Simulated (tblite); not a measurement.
Geometry relaxation, with input and output: C$_{6}$H$_{10}$GaNO (part 2 of 4)

Continued. System: C$_{6}$H$_{10}$GaNO. Method: GFN2-xTB geometry optimisation, gas phase (tblite 0.8.0). It belongs to a series of runs on one base structure; here: H on Ga replaced by OC2H5.

Geometry of the input (Å):
```
C  0.8775  -3.9408  -0.9364
C  0.4926  -2.7875  -0.9088
Ga -0.0926  -0.9443  -0.8360
N  1.3549  0.1763  -0.4809
C  2.2553  0.8557  -0.2354
C  3.3900  1.7276  0.0451
O  -1.3706  -0.7482  0.4861
C  -1.9552  0.5238  0.3933
C  -2.9974  0.6726  1.4877
H  1.1910  -4.9453  -0.9630
H  -0.7398  -0.5418  -2.2659
H  3.7933  2.1369  -0.8991
H  3.0605  2.5626  0.7124
H  4.1898  1.1433  0.5592
H  -2.4727  0.6470  -0.5927
H  -1.1995  1.3198  0.5283
H  -2.5213  0.5776  2.4864
H  -3.7895  -0.1073  1.3793
H  -3.4760  1.6812  1.4212
```

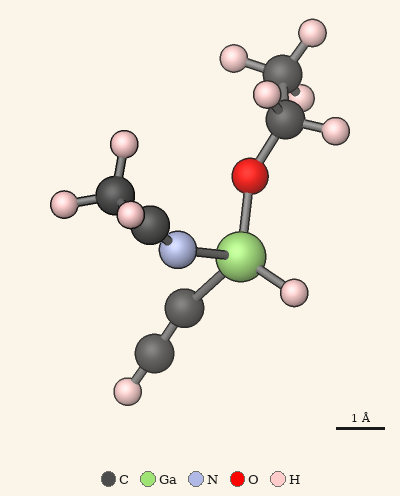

Fig. 1: The geometry at step 37 of the log (ball-and-stick view, seen at an oblique angle).

## Trajectory as extended XYZ, continued
```
19
Properties=species:S:1:pos:R:3:forces:R:3 step=22 energy=-708.76740
C     0.9442   -4.0366   -0.9048   -0.1000   0.1180   0.0200
C     0.5296   -2.9033   -0.8440    0.0310  -0.0260   0.0890
Ga   -0.2319   -1.1097   -0.9348   -0.1500   0.1020  -0.1000
N     1.4569    0.1258   -0.6402   -0.0560  -0.1530  -0.0190
C     2.2861    0.8431   -0.3115    0.0090  -0.0340   0.0030
C     3.3584    1.7030    0.0495    0.0010  -0.0080  -0.0130
O    -1.2759   -0.5395    0.3802    0.0640   0.0150  -0.1060
C    -2.0055    0.6717    0.4111   -0.0240  -0.0760   0.1030
C    -3.0326    0.6570    1.5418   -0.0290   0.0940   0.0030
H     1.2936   -5.0315   -0.9417    0.0380   0.0000   0.0080
H    -0.5223   -0.4721   -2.3119   -0.0080  -0.0750  -0.0760
H     3.7783    2.1331   -0.8572    0.0790   0.0660  -0.0320
H     3.0074    2.4970    0.7037   -0.0330   0.0450   0.0490
H     4.1136    1.1109    0.5615    0.1010   0.0160   0.0520
H    -2.5325    0.8413   -0.5446    0.1170  -0.0160   0.1190
H    -1.3092    1.5146    0.5692   -0.1270  -0.0560  -0.0210
H    -2.5490    0.5340    2.5095    0.0310  -0.0870  -0.0870
H    -3.7643   -0.1386    1.4075    0.1560  -0.0160  -0.0350
H    -3.5545    1.6091    1.5374   -0.1000   0.0900   0.0430
19
Properties=species:S:1:pos:R:3:forces:R:3 step=25 energy=-708.79091
C     0.9489   -4.0329   -0.8891   -0.1120   0.1320   0.0540
C     0.4860   -2.9173   -0.8205    0.0150  -0.0050   0.1020
Ga   -0.2552   -1.0987   -0.9504    0.1570  -0.1950  -0.1890
N     1.5046    0.0572   -0.7001    0.0150  -0.0360   0.0450
C     2.2965    0.8095   -0.3550    0.0790  -0.0160   0.0300
C     3.3438    1.6897    0.0448    0.0190  -0.0010   0.0020
O    -1.2545   -0.4510    0.3396    0.0420  -0.0710  -0.0450
C    -2.0230    0.7269    0.4256    0.0210  -0.0030  -0.0100
C    -3.0383    0.6456    1.5566   -0.0350   0.0270   0.0570
H     1.3361   -5.0186   -0.9183   -0.0360   0.1490  -0.0010
H    -0.4335   -0.5288   -2.3703   -0.1270  -0.0110  -0.1060
H     3.7903    2.1483   -0.8388   -0.0080  -0.0110   0.0300
H     2.9661    2.4699    0.7059   -0.0370  -0.0460  -0.0230
H     4.0962    1.1006    0.5712    0.0290   0.0590   0.0030
H    -2.5490    0.9235   -0.5161   -0.0810  -0.0590  -0.0890
H    -1.3594    1.5855    0.5939    0.0480   0.0590   0.1220
H    -2.5389    0.4930    2.5093    0.0530   0.0140   0.0230
H    -3.7373   -0.1742    1.4105    0.0520  -0.0260  -0.1080
H    -3.5892    1.5810    1.5818   -0.0940   0.0400   0.1030
19
Properties=species:S:1:pos:R:3:forces:R:3 step=27 energy=-708.80806
C     0.9372   -4.0142   -0.8750    0.0470  -0.1550   0.0460
C     0.4527   -2.9120   -0.7964   -0.0700   0.1730   0.1220
Ga   -0.2630   -1.1004   -0.9763    0.1370  -0.0540  -0.0920
N     1.5377    0.0104   -0.7251    0.1260   0.1240   0.0900
C     2.3099    0.7842   -0.3775    0.0390  -0.0840   0.0040
C     3.3387    1.6823    0.0420    0.0070  -0.0200   0.0240
O    -1.2372   -0.4073    0.3097   -0.0460   0.0280  -0.0270
C    -2.0308    0.7535    0.4351    0.0470   0.1110  -0.1310
C    -3.0434    0.6423    1.5681    0.0730  -0.0930  -0.0320
H     1.3547   -4.9863   -0.9030   -0.0490   0.0940  -0.0010
H    -0.3955   -0.5780   -2.4161   -0.1580   0.0350  -0.1160
H     3.7996    2.1593   -0.8267   -0.0760  -0.0600   0.0650
H     2.9358    2.4508    0.7059   -0.0150  -0.0950  -0.0760
H     4.0931    1.1013    0.5790   -0.0250   0.0840  -0.0290
H    -2.5593    0.9626   -0.5029   -0.1050  -0.0670  -0.0690
H    -1.3864    1.6241    0.6177    0.1040   0.0180   0.1210
H    -2.5255    0.4662    2.5066   -0.0070   0.0950   0.0760
H    -3.7111   -0.1984    1.4010   -0.0600   0.0130  -0.0740
H    -3.6171    1.5688    1.6147    0.0320  -0.1480   0.1000
19
Properties=species:S:1:pos:R:3:forces:R:3 step=30 energy=-708.83171
C     0.9182   -3.9843   -0.8518    0.0130   0.0340   0.0530
C     0.4057   -2.8959   -0.7532    0.0410  -0.0360   0.0940
Ga   -0.2480   -1.0887   -1.0125   -0.1290   0.1900   0.0130
N     1.5799   -0.0381   -0.7399   -0.0300  -0.0040  -0.0330
C     2.3383    0.7492   -0.3972    0.0560  -0.0010   0.0480
C     3.3338    1.6704    0.0403    0.0330  -0.0100   0.0250
O    -1.2261   -0.3613    0.2715    0.0240   0.1230  -0.1610
C    -2.0343    0.7901    0.4338    0.0060  -0.0220  -0.0040
C    -3.0386    0.6277    1.5751    0.0890  -0.0760  -0.0700
H     1.3680   -4.9359   -0.8849   -0.0090  -0.1070   0.0090
H    -0.3832   -0.6392   -2.4869   -0.1040   0.0520   0.0260
H     3.8028    2.1665   -0.8073   -0.0480  -0.0060  -0.0870
H     2.8974    2.4196    0.6978   -0.0760   0.0140   0.0180
H     4.0928    1.1142    0.5868    0.0790  -0.0250   0.0700
H    -2.5810    0.9937   -0.4978    0.0150   0.0710   0.0560
H    -1.3999    1.6629    0.6580    0.0160  -0.0700  -0.0730
H    -2.5090    0.4471    2.5086   -0.0450   0.0290  -0.0050
H    -3.6853   -0.2242    1.3784   -0.0330   0.0240   0.0130
H    -3.6413    1.5354    1.6618    0.1010  -0.1800   0.0070
19
Properties=species:S:1:pos:R:3:forces:R:3 step=32 energy=-708.84530
C     0.9122   -3.9715   -0.8318   -0.0340   0.1510   0.0610
C     0.3832   -2.8905   -0.7164    0.0820  -0.0680  -0.0010
Ga   -0.2526   -1.0752   -1.0376   -0.0440   0.0270   0.0460
N     1.6081   -0.0641   -0.7554   -0.1320  -0.0910  -0.0960
C     2.3595    0.7262   -0.4072    0.0590   0.0380   0.0650
C     3.3337    1.6622    0.0423    0.0180  -0.0030   0.0280
O    -1.2146   -0.3160    0.2309    0.0640   0.0550  -0.1450
C    -2.0363    0.8164    0.4311   -0.0210  -0.0790   0.0560
C    -3.0280    0.6104    1.5745   -0.0180  -0.0340   0.0430
H     1.3771   -4.9177   -0.8730   -0.0500  -0.0490   0.0320
H    -0.3801   -0.6652   -2.5274   -0.0790   0.0450   0.0720
H     3.7980    2.1684   -0.8013   -0.0200   0.0070  -0.0810
H     2.8669    2.3989    0.6932   -0.0370   0.0260   0.0310
H     4.0962    1.1194    0.5969    0.0840  -0.0050   0.0720
H    -2.5968    1.0242   -0.4898    0.0190   0.1560   0.0490
H    -1.4085    1.6865    0.6780   -0.0100  -0.0210  -0.1220
H    -2.5044    0.4386    2.5122    0.0450  -0.1050  -0.0380
H    -3.6741   -0.2382    1.3664    0.0400  -0.0680   0.0160
H    -3.6491    1.4965    1.6950    0.0340   0.0170  -0.0890
19
Properties=species:S:1:pos:R:3:forces:R:3 step=35 energy=-708.85827
C     0.9109   -3.9574   -0.8064    0.0520  -0.0700   0.0250
C     0.3674   -2.8855   -0.6844   -0.0070   0.1360  -0.0430
Ga   -0.2649   -1.0688   -1.0575    0.1540  -0.1300   0.0000
N     1.6327   -0.0892   -0.7825    0.0330   0.0930   0.0030
C     2.3774    0.7017   -0.4148   -0.0620  -0.0870  -0.0080
C     3.3351    1.6542    0.0474   -0.0460  -0.0500  -0.0070
O    -1.1943   -0.2587    0.1729   -0.0670  -0.0020   0.0320
C    -2.0410    0.8375    0.4325   -0.0100   0.0690  -0.0400
C    -3.0200    0.5894    1.5784   -0.0120  -0.0200   0.0170
H     1.3803   -4.9050   -0.8567   -0.0990   0.0710   0.0610
H    -0.3762   -0.6845   -2.5508   -0.0780   0.0320   0.0330
H     3.7889    2.1691   -0.8031   -0.0410  -0.0600   0.0960
H     2.8333    2.3800    0.6916    0.0850  -0.0480  -0.0380
H     4.1037    1.1216    0.6134   -0.0350   0.1190  -0.0350
H    -2.6115    1.0775   -0.4732   -0.0540   0.0830   0.0120
H    -1.4226    1.7103    0.6841    0.0150   0.0470   0.0060
H    -2.4951    0.4160    2.5131    0.0990  -0.1510  -0.0150
H    -3.6594   -0.2607    1.3595    0.0650  -0.1110   0.0020
H    -3.6546    1.4616    1.7174    0.0110   0.0790  -0.1010
19
Properties=species:S:1:pos:R:3:forces:R:3 step=37 energy=-708.87300
C     0.9104   -3.9394   -0.7806    0.0080  -0.0530   0.0030
C     0.3546   -2.8735   -0.6633    0.0370   0.0670  -0.0230
Ga   -0.2486   -1.0646   -1.0688   -0.0100   0.0400  -0.0600
N     1.6464   -0.1082   -0.8070    0.1270   0.1490   0.0610
C     2.3900    0.6750   -0.4184   -0.1160  -0.0990  -0.0460
C     3.3306    1.6409    0.0509   -0.0360  -0.0290  -0.0060
O    -1.1861   -0.2149    0.1254   -0.1140  -0.0060   0.0520
C    -2.0466    0.8586    0.4314    0.0250   0.0830  -0.0530
C    -3.0147    0.5693    1.5842    0.0940   0.0350  -0.1410
H     1.3710   -4.8885   -0.8355   -0.0470  -0.0020   0.0750
H    -0.3893   -0.6996   -2.5678   -0.0340   0.0020   0.0720
H     3.7777    2.1641   -0.7971   -0.0250  -0.0540   0.0550
H     2.8133    2.3608    0.6877    0.0430  -0.0280  -0.0110
H     4.1104    1.1372    0.6257   -0.0440   0.0500  -0.0380
H    -2.6293    1.1318   -0.4584   -0.0610  -0.0320   0.0170
H    -1.4304    1.7326    0.6876   -0.0140   0.0220   0.1080
H    -2.4745    0.3789    2.5099    0.0090  -0.0470  -0.0760
H    -3.6382   -0.2932    1.3525    0.0880   0.0220   0.0050
H    -3.6565    1.4421    1.7225    0.0710  -0.1200   0.0060
19
Properties=species:S:1:pos:R:3:forces:R:3 step=40 energy=-708.88440
C     0.8999   -3.9114   -0.7477   -0.0430   0.0040  -0.0050
C     0.3455   -2.8442   -0.6285    0.0620   0.0150  -0.0740
Ga   -0.2444   -1.0463   -1.0947   -0.0760   0.0270   0.0310
N     1.6636   -0.1254   -0.8217   -0.0470  -0.0530  -0.0490
C     2.4099    0.6429   -0.4153   -0.0070   0.0780   0.0190
C     3.3280    1.6251    0.0572   -0.0040   0.0390   0.0110
O    -1.1882   -0.1742    0.0739   -0.0180  -0.0160  -0.0090
C    -2.0461    0.8843    0.4224    0.0190  -0.0140  -0.0100
C    -2.9924    0.5438    1.5744    0.0260   0.0030  -0.0160
H     1.3497   -4.8645   -0.8031   -0.0170  -0.0370   0.0940
H    -0.4300   -0.7186   -2.5921    0.0270   0.0030   0.0390
H     3.7626    2.1546   -0.7889    0.0230   0.0040  -0.0630
H     2.7912    2.3370    0.6820   -0.0260   0.0300   0.0550
H     4.1242    1.1653    0.6395   -0.0090  -0.0810   0.0100
H    -2.6526    1.1784   -0.4443   -0.0010  -0.0130  -0.0170
H    -1.4314    1.7513    0.7036   -0.0270   0.0330   0.0710
H    -2.4491    0.3372    2.4949    0.0590   0.0000  -0.0860
H    -3.6035   -0.3252    1.3372    0.0790   0.0100  -0.0750
H    -3.6467    1.3994    1.7320   -0.0190  -0.0330   0.0730
19
Properties=species:S:1:pos:R:3:forces:R:3 step=42 energy=-708.89204
C     0.8943   -3.8992   -0.7277   -0.0520   0.0040   0.0110
C     0.3412   -2.8297   -0.6184    0.0580  -0.0100  -0.0800
Ga   -0.2519   -1.0353   -1.1086   -0.0040  -0.0390   0.1230
N     1.6813   -0.1442   -0.8461   -0.0160   0.0170  -0.0030
C     2.4169    0.6259   -0.4219   -0.0350   0.0470  -0.0080
C     3.3218    1.6172    0.0607   -0.0070   0.0270  -0.0060
O    -1.1900   -0.1358    0.0383    0.0260   0.0570  -0.0300
C    -2.0473    0.9112    0.4170   -0.0370  -0.0190   0.0410
C    -2.9764    0.5295    1.5658   -0.0540  -0.0410   0.0820
H     1.3422   -4.8554   -0.7684   -0.0350   0.0160   0.0870
H    -0.4299   -0.7363   -2.6021    0.0080   0.0350  -0.0650
H     3.7561    2.1488   -0.7857   -0.0010   0.0140  -0.0230
H     2.7712    2.3208    0.6845   -0.0050   0.0220   0.0200
H     4.1224    1.1699    0.6474   -0.0320  -0.0950   0.0030
H    -2.6720    1.2201   -0.4322    0.0690  -0.0050  -0.0300
H    -1.4456    1.7800    0.7270    0.0060  -0.0390  -0.0260
H    -2.4273    0.3048    2.4758    0.1420   0.0420  -0.0070
H    -3.5696   -0.3477    1.3236    0.0060  -0.0390  -0.1620
H    -3.6472    1.3646    1.7517   -0.0360   0.0060   0.0740
19
Properties=species:S:1:pos:R:3:forces:R:3 step=45 energy=-708.90839
C     0.8862   -3.8966   -0.6933    0.0030  -0.0940   0.0490
C     0.3540   -2.8147   -0.6279   -0.0460   0.0640   0.0150
Ga   -0.2584   -1.0222   -1.1090    0.0690  -0.0100  -0.0370
N     1.7039   -0.1642   -0.8977    0.0290   0.1360   0.1160
C     2.4131    0.6125   -0.4384   -0.0770  -0.0400  -0.0670
C     3.3049    1.6071    0.0656   -0.0090  -0.0450  -0.0140
O    -1.1918   -0.0548   -0.0285    0.0300   0.1330   0.0450
C    -2.0580    0.9606    0.4140   -0.0510   0.0090   0.0440
C    -2.9558    0.5025    1.5592   -0.0130  -0.0490   0.0030
H     1.3253   -4.8579   -0.6870   -0.0350   0.0330   0.0410
H    -0.4172   -0.7454   -2.6088   -0.0280   0.0380  -0.0690
H     3.7419    2.1365   -0.7847   -0.0240   0.0350   0.1150
H     2.7410    2.2990    0.6953    0.0690  -0.0060  -0.0730
H     4.1023    1.1524    0.6569   -0.0890  -0.0230  -0.0570
H    -2.6978    1.2967   -0.4141    0.0750  -0.0100  -0.0010
H    -1.4754    1.8281    0.7661    0.0670  -0.0950  -0.1160
H    -2.3660    0.2560    2.4369    0.0710   0.0280   0.0530
H    -3.5073   -0.3887    1.2736   -0.0690  -0.0120  -0.0780
H    -3.6546    1.3025    1.8026    0.0280  -0.0920   0.0320
19
Properties=species:S:1:pos:R:3:forces:R:3 step=47 energy=-708.91641
C     0.8699   -3.8827   -0.6450   -0.0210  -0.0190   0.0600
C     0.3620   -2.7877   -0.6093   -0.0800   0.0480   0.0050
Ga   -0.2577   -1.0028   -1.1262    0.0200   0.0400  -0.1300
N     1.7220   -0.1793   -0.9315   -0.0720   0.0390   0.0670
C     2.4212    0.5893   -0.4467   -0.0320   0.0370  -0.0320
C     3.2944    1.5908    0.0729   -0.0480  -0.0270  -0.0040
O    -1.1864    0.0318   -0.1068   -0.0310   0.1330   0.0960
C    -2.0683    1.0034    0.4111    0.0530  -0.1060  -0.0010
C    -2.9312    0.4624    1.5539    0.0650   0.0530  -0.1510
H     1.2971   -4.8473   -0.6105   -0.0140  -0.0080   0.0330
H    -0.4444   -0.7505   -2.6371    0.0090   0.0000   0.0630
H     3.7211    2.1267   -0.7764    0.0400   0.0780   0.0910
H     2.7110    2.2732    0.6953    0.0810  -0.0090  -0.0550
H     4.0946    1.1507    0.6697   -0.0780  -0.0300  -0.0540
H    -2.7188    1.3692   -0.3971    0.0330  -0.0430   0.0850
H    -1.4864    1.8581    0.7896    0.0420  -0.0450  -0.0720
H    -2.3025    0.2098    2.4074   -0.0740  -0.0430  -0.0620
H    -3.4538   -0.4335    1.2164    0.0070   0.0940   0.0970
H    -3.6535    1.2278    1.8511    0.1020  -0.1920  -0.0360
19
Properties=species:S:1:pos:R:3:forces:R:3 step=50 energy=-708.93240
C     0.8388   -3.8491   -0.5929   -0.0840   0.1380   0.0520
C     0.3480   -2.7432   -0.5920   -0.0020  -0.2010   0.0020
Ga   -0.2636   -0.9700   -1.1593    0.0160  -0.0450   0.0670
N     1.7231   -0.1907   -0.9390   -0.1000   0.0210  -0.0110
C     2.4247    0.5732   -0.4515   -0.0270   0.0930  -0.0310
C     3.2861    1.5778    0.0769   -0.0140   0.0390  -0.0390
O    -1.1765    0.0962   -0.1596    0.0760  -0.0250  -0.0590
C    -2.0632    1.0286    0.4027    0.0640  -0.0340   0.0100
C    -2.8930    0.4246    1.5307   -0.0310  -0.0050   0.0680
H     1.2565   -4.8185   -0.5339   -0.0410   0.0530   0.0370
H    -0.4836   -0.7740   -2.6592    0.0190   0.0560  -0.0740
H     3.7136    2.1334   -0.7569    0.0610   0.0440  -0.0110
H     2.6946    2.2554    0.6909   -0.0080   0.0260   0.0580
H     4.0868    1.1496    0.6759   -0.0180  -0.0900   0.0080
H    -2.7312    1.4195   -0.3773    0.0080  -0.0500   0.0310
H    -1.4792    1.8718    0.7984    0.0030   0.0360   0.0050
H    -2.2521    0.1523    2.3675    0.0100  -0.0490  -0.0440
H    -3.4043   -0.4692    1.1794    0.0180  -0.0050  -0.0220
H    -3.6354    1.1416    1.8799    0.0490  -0.0030  -0.0490
19
Properties=species:S:1:pos:R:3:forces:R:3 step=52 energy=-708.94566
C     0.8030   -3.8287   -0.5367   -0.0670   0.1660   0.0400
C     0.3381   -2.7136   -0.5982   -0.0230  -0.2610   0.0750
Ga   -0.2669   -0.9461   -1.1811   -0.0100  -0.0430   0.1090
N     1.7073   -0.1911   -0.9518   -0.0400   0.1030  -0.0230
C     2.4052    0.5794   -0.4686   -0.0230   0.1010  -0.0570
C     3.2707    1.5722    0.0750    0.0330   0.0490   0.0020
O    -1.1555    0.1642   -0.2082    0.0350  -0.0610  -0.0870
C    -2.0543    1.0554    0.3976    0.0260  -0.0160   0.0410
C    -2.8569    0.3876    1.5110    0.0130  -0.0710   0.0700
H     1.2114   -4.7976   -0.4353   -0.0360   0.0220   0.0260
H    -0.4991   -0.7820   -2.6751    0.0050   0.0910  -0.1540
H     3.7168    2.1490   -0.7354    0.0330  -0.0430  -0.0330
H     2.6858    2.2480    0.6967   -0.0400   0.0050   0.0830
H     4.0576    1.1161    0.6742   -0.0180  -0.0420  -0.0070
H    -2.7387    1.4664   -0.3563   -0.0110  -0.0750  -0.0180
H    -1.4754    1.8940    0.8085   -0.0220   0.0510   0.0840
H    -2.1897    0.0897    2.3162    0.0300  -0.0500   0.0210
H    -3.3503   -0.5040    1.1307    0.0260  -0.0320  -0.0750
H    -3.6188    1.0503    1.9176    0.0880   0.1060  -0.0950
```

Timing: the GFN2-xTB geometry optimisation behind this (19 atoms in its input) took 1.5 s of wall time on one thread of Arm Neoverse N1, with a peak memory of 0.18 GiB. The host was shared with other jobs.
